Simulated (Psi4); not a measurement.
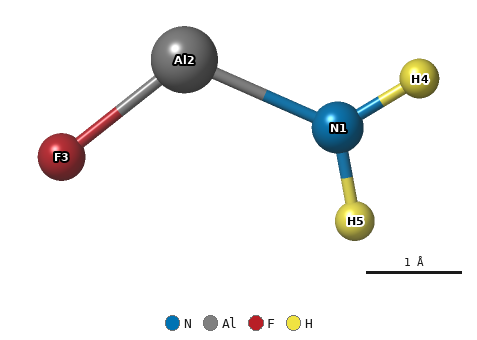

Figure 1. The structure (ball-and-stick view, seen on its broad side; atoms are numbered from 1 in the order of the input). Sticks mark near contacts. Bond lengths as drawn: Al–F 1.66 Å, Al–N 1.77 Å and H–N 1.01 Å.

## Run report: AlNH₂F, stability calculation

AlNH₂F, multiplicity 2, SMILES [NH2][Al][F], set up with revPBE/6-311++G(3df,3pd), UKS (Psi4 1.11).

The geometry comes from this level: PBE0-D4/def2-TZVP.

### Input (calc.py)
```python
import psi4

psi4.set_memory(1600000000)
psi4.set_num_threads(1)
psi4.set_output_file('alfh2n.out', False)

molecule = psi4.geometry("""
0 2
N     -0.72697764     0.94297334    -0.49850975
Al     1.19430691    -0.53441455     1.79429496
F      2.32190649    -3.37656264     1.11493841
H     -1.51990672     2.66130130    -0.30745844
H     -1.17484273     0.16742973    -2.18149984
units au
symmetry c1
""")

psi4.set_options({
    'basis': '6-311++G(3df,3pd)',
    'reference': 'uks',
    'stability_analysis': 'follow',
})

energy_value, wavefunction = psi4.energy("revpbe", molecule=molecule, return_wfn=True)
print(f'revpbe energy: {energy_value:.10f} Eh')
```

Machine: 1 thread of Intel Xeon @ 2.90GHz (Ice Lake), 16 GiB of memory available, shared host.

Command:
```bash
python calc.py
```

### Log
```
Psi4 1.11 release
```

### Standard output
```
Traceback (most recent call last):
  [frames left out]
psi4.driver.p4util.exceptions.ValidationError: Stability analysis root following is only available for unrestricted Hartree--Fock, not present UKS
```

### What the run reported

```tsv
quantity	value
outcome	refused by the program
```

### Diagnosis

The program refused the input: “psi4.driver.p4util.exceptions.ValidationError: Stability analysis root following is only available for unrestricted Hartree--Fock, not present UKS”

Run time: the Psi4 run behind this (5 atoms in its input) lasted 0.92 s of wall time on one thread of Intel Xeon Platinum 8375C (Ice Lake). The machine was shared with other jobs, which can slow a run.
